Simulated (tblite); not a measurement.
# Run report: BSiH5S2, dissociation calculation

The run: dissociation calculation of BSiH5S2. Method and program: GFN1-xTB, U-SCC (tblite 0.8.0).

The geometry comes from this level: GFN2-xTB.

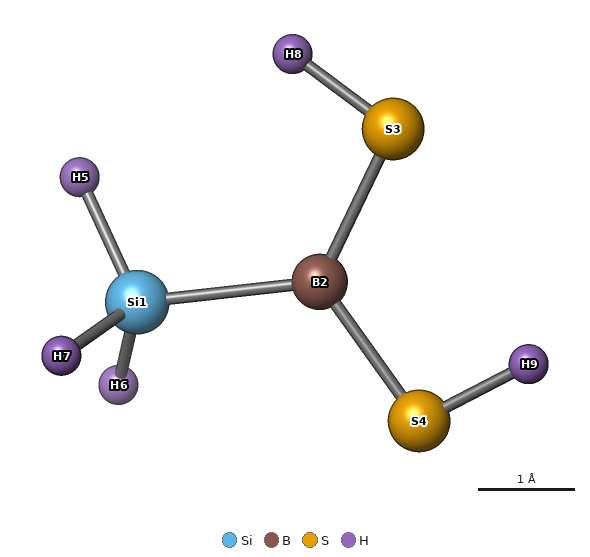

Fig. 1: The structure (ball-and-stick view, seen at a tilt; atoms are numbered from 1 in the order of the input). Bond lengths as drawn: B–S 1.79 to 1.80 Å, B–Si 1.98 Å, H–S 1.33 Å and H–Si 1.46 to 1.47 Å.

Input (calc.py):
```python
import json
import numpy as np
from tblite.interface import Calculator
from tblite.interface import symbols_to_numbers

geometry = """
Si     0.420150     0.992260    -0.845950
B     -0.217130    -0.290560     0.519010
S     -0.386750    -2.054400     0.212980
S     -0.638230     0.298900     2.157780
H      0.468890     0.356940    -2.174210
H     -0.438850     2.172570    -0.967660
H      1.779200     1.466000    -0.562500
H     -0.002710    -2.082550    -1.058480
H     -0.984590    -0.859160     2.719030
"""
lines = [l.split() for l in geometry.strip().splitlines()]
symbols = [l[0] for l in lines]
numbers = np.array(symbols_to_numbers(symbols))
positions = np.array([l[1:4] for l in lines], float) / 0.5291772

def run(atoms, charge, uhf):
    calculator = Calculator("GFN1-xTB", numbers[atoms], positions[atoms], charge=charge, uhf=uhf)
    calculator.set("verbosity", 0)
    calculator.add("spin-polarization", 1.0)
    return calculator.singlepoint()

res = run(list(range(len(numbers))), 0, 0)
a, b = [0, 1, 2, 3, 4, 5, 6, 7], [8]  # atoms on either side of the bond
channels = [[0, 1, 0, 1], [1, 0, -1, 0]]  # charge and unpaired electrons of a, then of b
print(f"whole molecule: E = {res.get('energy'):.8f} Eh")
print("fragment a:", " ".join(symbols[i] for i in a), "  fragment b:", " ".join(symbols[i] for i in b))
de = []
for qa, na, qb, nb in channels:
    ea, eb = run(a, qa, na).get("energy"), run(b, qb, nb).get("energy")
    de.append(float(ea + eb - res.get("energy")))
    print(f"a({qa:+d}, {na}) + b({qb:+d}, {nb}): E(a) = {ea:.6f}, E(b) = {eb:.6f} Eh, snapping energy {de[-1] * 27.211386:.3f} eV")
out = {k: np.asarray(res.get(k)).tolist() for k in ("energy", "gradient", "charges", "dipole", "orbital-energies", "orbital-occupations")}
out.update(symbols=symbols, positions=(positions * 0.529177210903).tolist(), snap=de)
json.dump(out, open("results.json", "w"))
```

Run as:
```bash
python calc.py
```

Log:
```
whole molecule: E = -13.41293240 Eh
fragment a: Si B S S H H H H   fragment b: H
a(+0, 1) + b(+0, 1): E(a) = -12.820850, E(b) = -0.437242 Eh, snapping energy 4.213 eV
a(+1, 0) + b(-1, 0): E(a) = -12.321937, E(b) = -0.567809 Eh, snapping energy 14.237 eV
```

Summary:

| quantity | value |
| --- | --- |
| outcome | converged |
| total energy | −13.412932 hartree |
| basis functions | 41 |
| largest force | 0.273 eV/Å |
| HOMO | −11.35 eV |
| LUMO | −7.56 eV |
| dipole moment | 1.60 D |
| hardware | 1 thread of AMD EPYC (Zen 3), 189 GiB of memory available, shared host |
| wall time | 0.68 s |
| peak memory | 0.068 GiB |
